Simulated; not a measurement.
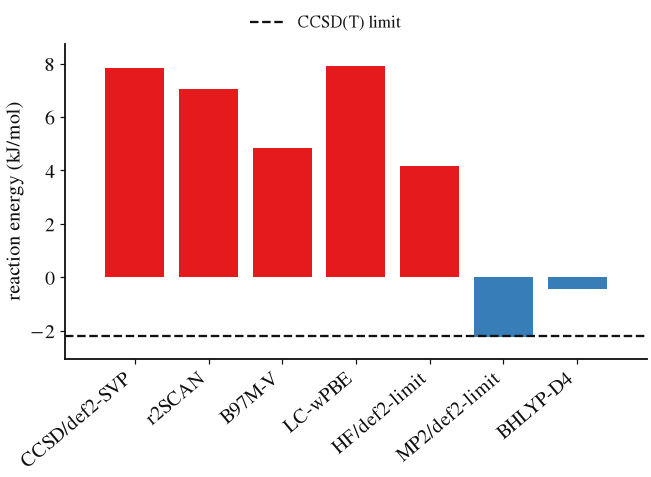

Electronic reaction energy of BNH₃OCl (NB(O)Cl) + GeH₄O ([OH][GeH3]) → BGeNH₅OCl (NB(Cl)[O][GeH3]) + H₂O (O) (SMILES in brackets) at several levels (functionals in def2-TZVPP unless a basis is named), isolated molecules at PBE0-D4 triple-zeta geometries, minima by their frequencies, no zero-point or thermal terms. The line is frozen-core CCSD(T) at the basis limit (MP2 extrapolated from triple and quadruple zeta, plus CCSD(T) less MP2 in a smaller set). No dispersion term is added to r2SCAN and LC-wPBE. The distance of CCSD/def2-SVP to the limit includes basis error.

### What range do the values span, the line included?

From −2.2 kJ/mol (MP2/def2-limit) to 7.9 kJ/mol (LC-wPBE).

### Give the values.

```tsv
level	kJ/mol	less CCSD(T) limit
CCSD/def2-SVP	7.8	10.0
r2SCAN	7.1	9.3
B97M-V	4.9	7.1
LC-wPBE	7.9	10.1
HF/def2-limit	4.1	6.4
MP2/def2-limit	−2.2	0.0
BHLYP-D4	−0.4	1.8
CCSD(T) limit	−2.2	0.0
```

Caveats: no scalar relativity up to krypton; outer-core shells are correlated without core-valence functions, which makes the correlated values less sure; one conformer of each flexible molecule.
